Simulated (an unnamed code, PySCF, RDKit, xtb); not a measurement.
**Which structure has the formula C4H10Sn?**

Given the formula C4H10Sn and nothing else, which arrangement of the atoms is the most stable in the gas at 298.15 K, and what are its properties?

Plan: many cheap relaxations first (GFN2-xTB), then density-functional screening, relaxation at PBE0-D3(BJ)/def2-SVP, vibrations and a final energy. The numbers are computed, not measured.

6 further runs of the same task are left out: 6 set aside as unsound or not needed.

## (1) Drawing up candidates

A program enumerates the bonding patterns with one Lewis structure each (two rings at most, one unusual centre or charged pair), with their diastereomers. O–O, O–halogen and N–halogen bonds and N–N–N chains are not drawn. That gives 105 candidates.

c005 C[C][CH2][SnH2][CH3]; c012 C[C@@H]1C[C@@H]1[SnH3]; c018 C=C[CH2][SnH2][CH3]; c020 [CH2]=[SnH][CH2]CC; c023 C/C=[CH]\[SnH2][CH3]; c040 [CH]C(C)[CH2][SnH3]; c042 C[C][SnH2][CH2]C; c054 CCC[CH]=[SnH2]; c093 [CH][C@H]([SnH3])CC (triplet); c095 C=[C]([SnH3])CC; c098 [CH3][Sn][CH](C)C (triplet); c116 CC/[CH]=[SnH]\[CH3]; c122 CC1[CH2][SnH2][CH2]1; c126 [CH][CH2][SnH]([CH3])[CH3] (triplet); c131 [CH][C](C)(C)[SnH3]; c139 C[C]1([SnH3])CC1; c154 [CH]CC[CH2][SnH3]; c171 CC(C)=[CH][SnH3]; c189 C/C=C\[CH2][SnH3]; c196 [CH][SnH2][CH2]CC; c213 [CH3][SnH]1[CH2]C[CH2]1; c218 C=[CH][SnH]([CH3])[CH3]; c219 CC(C)[C][SnH3]; c232 [CH2]=[SnH][CH](C)C; c244 C[C+]=[SnH-]([CH3])[CH3]; c248 CC[C][SnH2][CH3] (triplet); c251 [CH2]=[Sn-]([CH2+])([CH3])[CH3]; c258 CCC[C][SnH3]; c264 CC(C)[CH2][SnH] (triplet); c265 C/C=[C](/C)[SnH3]; c266 [CH3][SnH2][CH]1CC1; c270 [CH3][SnH]=[C](C)C; c276 C[C@@H]1[CH2][Sn@@H]1[CH3]; c329 C[C](C)(C)[SnH] (triplet); c335 CCC[CH2][SnH]; c340 [CH][C](C)(C)[SnH3] (triplet); c356 CC/C=[CH]/[SnH3]; c380 C[C][CH2][SnH2][CH3] (triplet); c381 [SnH3][CH]1CCC1; c397 CCC[C][SnH3] (triplet); and 65 more.

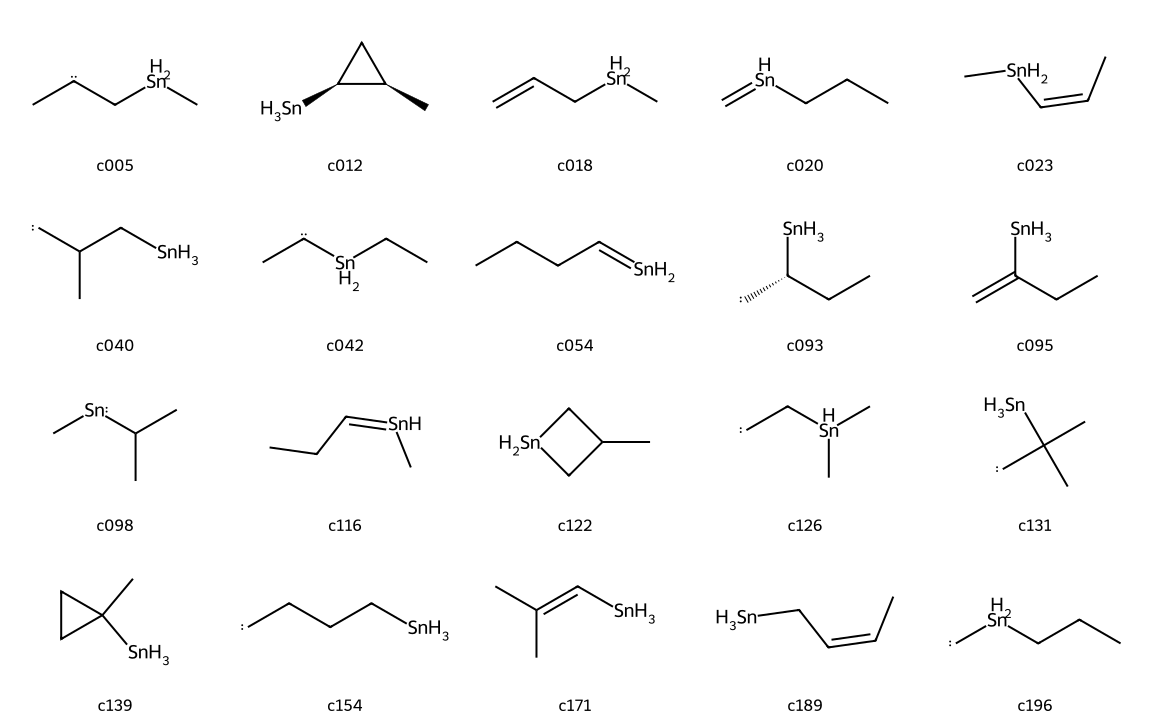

Structural formulas of the candidates (the first 20).

Candidates are built by distance geometry, with a force field where one applies, in up to four conformers (letters a to d). 1 start with atoms placed at random is added, to find patterns that the rules miss.

## (2) First filter: tight binding

All 179 starts are relaxed the same way. One of them, c681a (enumerated, embedded by distance geometry and UFF), in full:

Input file start.xyz:

```xyz
15
c681a
C      0.645229     1.609962    -1.985802
C      0.249847     1.166032    -0.535053
C     -0.753220     0.047788    -0.677280
C     -1.303334    -0.343841     0.703471
Sn     0.144898    -1.777462    -1.527817
H     -0.193809     2.047455    -2.506004
H     -0.226619     2.022961    -0.025942
H      1.118952     0.849401    -0.023715
H     -1.599031     0.329555    -1.323060
H     -2.069903    -1.117531     0.634499
H     -1.856469     0.581924     1.144188
H     -0.494278    -0.631199     1.355304
H      0.724444    -1.401630    -3.141660
H      1.467700    -2.274021    -0.521381
H     -0.991568    -3.046853    -1.574138
```

Run with:

```bash
$ xtb start.xyz --gfn 2 --opt
```

Log, cut to the lines that bear on the results:

```text
* xtb version 6.7.1
[...]
          :  # basis functions                  36          :
[...]
          :  # electrons                        30          :
[...]
          :  Hamiltonian                  GFN2-xTB          :
[...]
          :  net charge                          0          :
          :  unpaired electrons                  0          :
[...]
   *** convergence criteria satisfied after 13 iterations ***
[...]
   *** GEOMETRY OPTIMIZATION CONVERGED AFTER 34 ITERATIONS ***
[...]
   *** convergence criteria satisfied after 3 iterations ***
[...]
         ::                     SUMMARY                     ::
         :::::::::::::::::::::::::::::::::::::::::::::::::::::
         :: total energy             -15.703421457118 Eh    ::
         :: gradient norm              0.000340763099 Eh/a0 ::
         :: HOMO-LUMO gap              6.672675819014 eV    ::
         ::.................................................::
         :: SCC energy               -15.909639067236 Eh    ::
         :: -> isotropic ES            0.002571495118 Eh    ::
         :: -> anisotropic ES          0.002425751073 Eh    ::
         :: -> anisotropic XC          0.008387713474 Eh    ::
         :: -> dispersion             -0.009364740978 Eh    ::
         :: repulsion energy           0.206217610118 Eh    ::
         :: add. restraining           0.000000000000 Eh    ::
         :: total charge               0.000000000000 e     ::
         :::::::::::::::::::::::::::::::::::::::::::::::::::::
[...]
        15        2.0000           -0.4079926             -11.1020 (HOMO)
        16                         -0.1627763              -4.4294 (LUMO)
[...]
          | TOTAL ENERGY              -15.703421457118 Eh   |
          | GRADIENT NORM               0.000340763099 Eh/α |
          | HOMO-LUMO GAP               6.672675819014 eV   |
           -------------------------------------------------
[...]
```

## (3) What the search left

179 of the 179 relaxations converged; 25 ended on a minimum already found. 154 distinct structures remain, the lowest 22 here:

```tsv
label	start	SMILES after	spin	energy (kcal/mol)	note
c722b	drawn	CC(C)[CH2][SnH]	singlet	0.0	
c722a	drawn	CC(C)[CH2][SnH]	singlet	0.7	
c335b	drawn	CCC[CH2][SnH]	singlet	2.4	
c335a	drawn	CCC[CH2][SnH]	singlet	2.4	
c690a	drawn	C[C](C)(C)[SnH]	singlet	3.6	
c886a	drawn	CC[C@H](C)[SnH]	singlet	3.8	
c886b	drawn	CC[C@H](C)[SnH]	singlet	4.9	
c526a	drawn	[CH2][C]([CH3])[CH3].[SnH2] ‡	singlet	7.2	fell apart
c596a	drawn	[CH3][CH][CH][CH3].[SnH2] ‡	singlet	8.1	loosely bound
c693a	drawn	[CH3][CH][CH][CH3].[SnH2] ‡	singlet	8.6	loosely bound
c776a	drawn	[CH2][CH][CH2][CH3].[SnH2] ‡	singlet	11.2	loosely bound
c773b	drawn	CC[CH2][Sn][CH3]	singlet	11.9	
c776b	drawn	[CH2][CH][CH2][CH3].[SnH2] ‡	singlet	12.3	fell apart
c773a	drawn	CC[CH2][Sn][CH3]	singlet	12.5	
c487b	drawn	[CH3][Sn][CH](C)C	singlet	14.4	
c487a	drawn	[CH3][Sn][CH](C)C	singlet	14.4	
c779a	drawn	C[CH2][Sn][CH2]C	singlet	17.4	
c779b	drawn	C[CH2][Sn][CH2]C	singlet	17.6	
c276a	drawn	[CH2][CH][CH3].[CH3][SnH] ‡	singlet	22.3	loosely bound
c559a	drawn	[CH2][CH][CH3].[CH3][SnH] ‡	singlet	22.6	loosely bound
c822a	drawn	[CH2][CH][CH3].[CH3][SnH] ‡	singlet	22.9	fell apart
c822b	drawn	[CH2][CH][CH3].[CH3][SnH] ‡	singlet	23.4	fell apart
```

‡ marks the bonded skeleton alone, with all bonds drawn single: no Lewis structure was assigned that passes a check against the bond lengths.

GFN2-xTB has no spin polarisation, so it can't rank spin states and is rough for open shells.

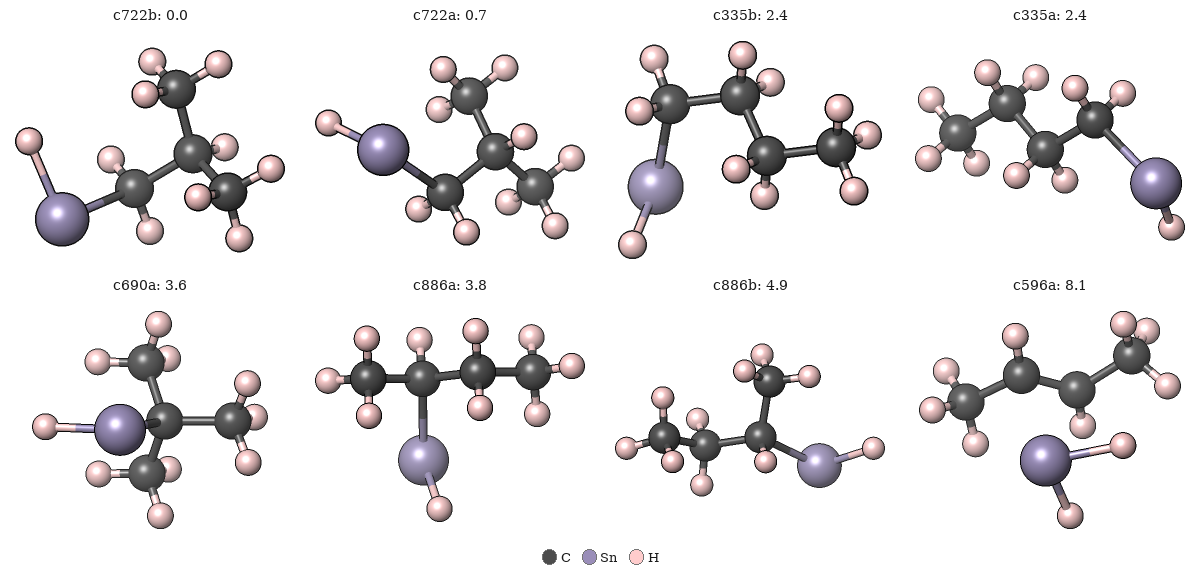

The 8 lowest minima that did not fall apart, with their GFN2-xTB energies in kcal/mol.

## (4) Second filter: single points

A choice of the minima (the low ones first, few conformers of a pattern, up to a cap) and the lowest that fell apart get a single point at r2SCAN-D4/def2-SVP on the tight-binding geometry, and one at HF/STO-3G for comparison. The lowest singlets are also tried as triplets at the same geometry (label ending in t). Within 25 kcal/mol but not screened, among others: c276a, c559a. The first, c722b:

Input file input.yaml:

```yaml
crystal:
  periodic: [false, false, false]
  atoms:
    - {symbol: C, position_ang: [0.305753, 0.181356, -3.129410]}
    - {symbol: C, position_ang: [0.181898, 0.477700, -1.639863]}
    - {symbol: C, position_ang: [0.453515, -0.781487, -0.828537]}
    - {symbol: C, position_ang: [-1.192630, 1.063747, -1.311592]}
    - {symbol: Sn, position_ang: [-3.047925, -0.116823, -1.918574]}
    - {symbol: H, position_ang: [1.303436, -0.175210, -3.375882]}
    - {symbol: H, position_ang: [0.101462, 1.072829, -3.719614]}
    - {symbol: H, position_ang: [-0.412906, -0.593153, -3.410899]}
    - {symbol: H, position_ang: [0.948055, 1.221884, -1.379873]}
    - {symbol: H, position_ang: [0.381896, -0.570415, 0.235198]}
    - {symbol: H, position_ang: [-0.285785, -1.543135, -1.075840]}
    - {symbol: H, position_ang: [1.446817, -1.171096, -1.041026]}
    - {symbol: H, position_ang: [-1.265118, 2.046449, -1.799308]}
    - {symbol: H, position_ang: [-1.241073, 1.257482, -0.234385]}
    - {symbol: H, position_ang: [-2.907903, -1.349006, -0.578703]}
basis:
  gaussian:
    orbitals: def2-SVP
total_charge: 0
hamiltonian:
  xc: r2scan
  dispersion: d4
scf:
  lower_state_search: off
```

Run with:

```bash
$ dft run input.yaml --threads 2 --pin off --max-ram 4350MiB --events-out events.jsonl --progress --plain --runs-dir runs
```

Log, cut to the lines that bear on the results:

```text
Warning: RAYON_NUM_THREADS=2 ignored (pool sized by the plan → 2); use --threads N
Functional definition: r2SCAN
  name "r2SCAN"
[...]
1503 factors; their error is unknown
[...]
mean field -10137.91876308 eV, -372.5616428152 hartree, gradient 8.7e-6 eV, S^2 0.000000; 0 other end points of the search recorded, 0 dependent functions left out
reference -10137.91877499 eV, -372.5616432528 hartree; 28, 28 occupied and 104, 104 virtual orbitals, 1503 factors
Total energy: -10138.01276316 eV, -372.5650972541 hartree
Checks for a lower state left out: stability, starts, cluster_reference, orbital_swaps, neighbouring_geometries, increment
```

It took 3 s on 2 threads of Arm Neoverse V2, shared host.

Relative energies in kcal/mol, each column from its lowest structure that stays in one piece:

```tsv
label	SMILES	spin	GFN2-xTB	HF/STO-3G	r2SCAN-D4/def2-SVP
c773b	CC[CH2][Sn][CH3]	singlet	11.9	0.7	0.0
c773a	CC[CH2][Sn][CH3]	singlet	12.5	0.0	0.3
c487b	[CH3][Sn][CH](C)C	singlet	14.4	2.8	1.8
c487a	[CH3][Sn][CH](C)C	singlet	14.4	3.3	1.9
c722a	CC(C)[CH2][SnH]	singlet	0.7	13.3	4.0
c722b	CC(C)[CH2][SnH]	singlet	0.0	14.5	4.1
c779a	C[CH2][Sn][CH2]C	singlet	17.4	4.0	4.2
c335a	CCC[CH2][SnH]	singlet	2.4	11.1	4.5
c779b	C[CH2][Sn][CH2]C	singlet	17.6	4.3	4.6
c886a	CC[C@H](C)[SnH]	singlet	3.8	14.4	5.0
c335b	CCC[CH2][SnH]	singlet	2.4	13.2	5.0
c690a	C[C](C)(C)[SnH]	singlet	3.6	16.6	5.3
c886b	CC[C@H](C)[SnH]	singlet	4.9	15.5	6.6
c526a	[CH2][C]([CH3])[CH3].[SnH2] ‡	singlet	7.2	57.7	13.1
c596a	[CH3][CH][CH][CH3].[SnH2] ‡	singlet	8.1	58.0	13.6
c693a	[CH3][CH][CH][CH3].[SnH2] ‡	singlet	8.6	58.8	13.6
c776a	[CH2][CH][CH2][CH3].[SnH2] ‡	singlet	11.2	60.4	16.0
c487bt	[CH3][Sn][CH](C)C	triplet	–	–	29.8
c773bt	CC[CH2][Sn][CH3]	triplet	–	–	29.8
```

‡ marks the bonded skeleton alone, with all bonds drawn single: no Lewis structure was assigned that passes a check against the bond lengths.

Measured from c773b, GFN2-xTB misplaces c596a by 17 kcal/mol against r2SCAN-D4/def2-SVP, so minima dropped on its energies alone could hide the lowest isomer.

## (5) Relaxing the best candidates

6 candidates are relaxed at PBE0-D3(BJ)/def2-SVP (chosen among the lowest in one piece). The first, c773b:

Input file input.yaml:

```yaml
crystal:
  periodic: [false, false, false]
  atoms:
    - {symbol: C, position_ang: [-0.767554, 1.125592, -2.014067]}
    - {symbol: C, position_ang: [-0.063565, 1.044147, -0.669017]}
    - {symbol: C, position_ang: [-0.972264, 0.469707, 0.414131]}
    - {symbol: C, position_ang: [0.337871, -2.516770, -0.312311]}
    - {symbol: Sn, position_ang: [-1.716474, -1.668969, 0.096107]}
    - {symbol: H, position_ang: [-1.665575, 1.735850, -1.940203]}
    - {symbol: H, position_ang: [-0.116792, 1.556367, -2.771956]}
    - {symbol: H, position_ang: [-1.063213, 0.126220, -2.340466]}
    - {symbol: H, position_ang: [0.264687, 2.048465, -0.381902]}
    - {symbol: H, position_ang: [0.829144, 0.424058, -0.766788]}
    - {symbol: H, position_ang: [-1.822893, 1.148327, 0.545425]}
    - {symbol: H, position_ang: [-0.428409, 0.482726, 1.366305]}
    - {symbol: H, position_ang: [0.363338, -3.605627, -0.275029]}
    - {symbol: H, position_ang: [1.067146, -2.144195, 0.405803]}
    - {symbol: H, position_ang: [0.679719, -2.219800, -1.303890]}
basis:
  gaussian: {orbitals: def2-SVP}
relax: {f_tol: 0.003}
hamiltonian: {xc: {name: PBE0}, dispersion: d3bj}
scf: {lower_state_search: off}
```

Run with:

```bash
$ dft run input.yaml --threads 2 --pin off --max-ram 4350MiB --events-out events.jsonl --progress --plain --runs-dir runs
```

Log, cut to the lines that bear on the results:

```text
Warning: RAYON_NUM_THREADS=2 ignored (pool sized by the plan → 2); use --threads N
[...]
Functional definition: PBE0
  name "PBE0"
[...]
1588 factors; integrals over basis functions are off by at most 4.2e-4 eV
[...]
mean field -10133.65426146 eV, -372.4049252711 hartree, gradient 3.9e-6 eV, S^2 0.000000; 0 other end points of the search recorded, 0 dependent functions left out
[...]
Atom 11 at    -0.481707     0.503335     1.454187 Å, force     0.000635    -0.000243     0.000160 eV/Å
Atom 12 at     0.307386    -3.478911    -0.460068 Å, force    -0.000345    -0.000145    -0.000579 eV/Å
Atom 13 at     1.079342    -2.046357     0.293706 Å, force     0.000087     0.000421     0.000449 eV/Å
Atom 14 at     0.525017    -1.967964    -1.390757 Å, force    -0.000053    -0.000389    -0.000883 eV/Å
Dipole moment:     0.083251     0.076728    -0.011914 e Å
Checks for a lower state left out: stability, starts, cluster_reference, orbital_swaps, neighbouring_geometries, increment
```

It took 54 s on 2 threads of Arm Neoverse V2, shared host.

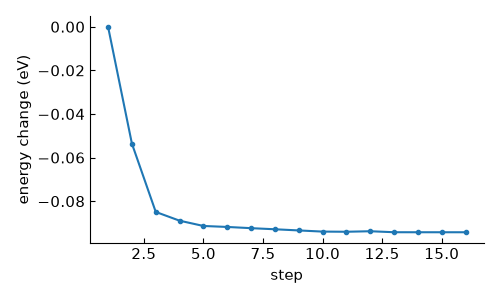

Energy along the run, all evaluated steps.

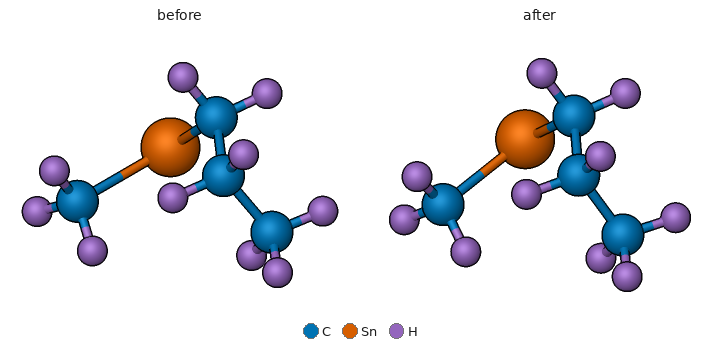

Before and after, at one scale.

After the run. Bond lengths: C1–C2 1.522 Å, C2–C3 1.523 Å, C3–Sn5 2.224 Å, C4–Sn5 2.208 Å, C1–H6 1.102 Å, C1–H7 1.101 Å, C1–H8 1.105 Å, C2–H9 1.106 Å, C2–H10 1.103 Å, C3–H11 1.104 Å, C3–H12 1.108 Å, C4–H13 1.099 Å, C4–H14 1.103 Å, C4–H15 1.103 Å. Some angles: C1–C2–C3 112.9°, C2–C3–Sn5 117.1°, C3–Sn5–C4 94.2°, C1–C2–H9 108.7°, C1–C2–H10 109.3°, C3–C2–H9 110.3°, C3–C2–H10 109.9°, C2–C1–H6 111.2°, C2–C1–H7 112.1°, C2–C1–H8 111.4°.

(Part 1 of 3 ends here.)
